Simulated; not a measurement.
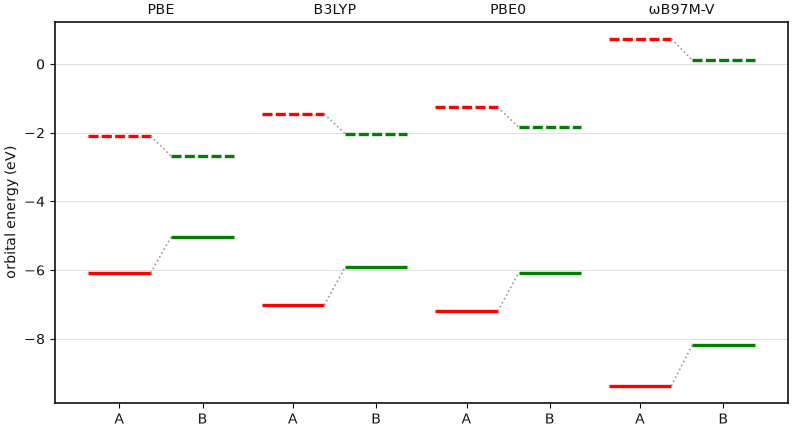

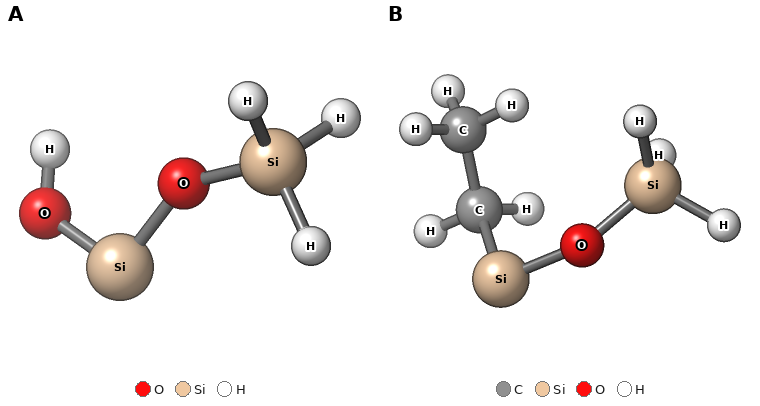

One change: A, Si₂H₄O₂ (SMILES O[Si]O[SiH3]), becomes B, C₂H₈OSi₂ (SMILES CC[Si]O[SiH3]). OH on Si is replaced by C₂H₅. HOMO (solid) and LUMO (dashed) computed in def2-TZVPP at PBE0-D4/def2-TZVP geometries, both minima by their frequencies, gas phase. Empty levels above zero depend strongly on the basis.

What does the change do to HOMO and LUMO?

PBE: the HOMO rises by 1.05 eV, the LUMO falls by 0.58 eV, and the separation goes from 3.98 to 2.34 eV. B3LYP: the HOMO rises by 1.11 eV, the LUMO falls by 0.57 eV, and the separation goes from 5.57 to 3.89 eV. PBE0: the HOMO rises by 1.11 eV, the LUMO falls by 0.58 eV, and the separation goes from 5.94 to 4.25 eV. ωB97M-V: the HOMO rises by 1.19 eV, the LUMO falls by 0.61 eV, and the separation goes from 10.10 to 8.30 eV.

Do the functionals agree on the effect?

They agree on the direction for both levels; the HOMO shift lies between 1.05 and 1.19 eV and the LUMO shift between −0.61 and −0.57 eV, while the separations themselves differ by up to 6.1 eV between functionals.

Known limits of this run: one conformer of each flexible molecule.
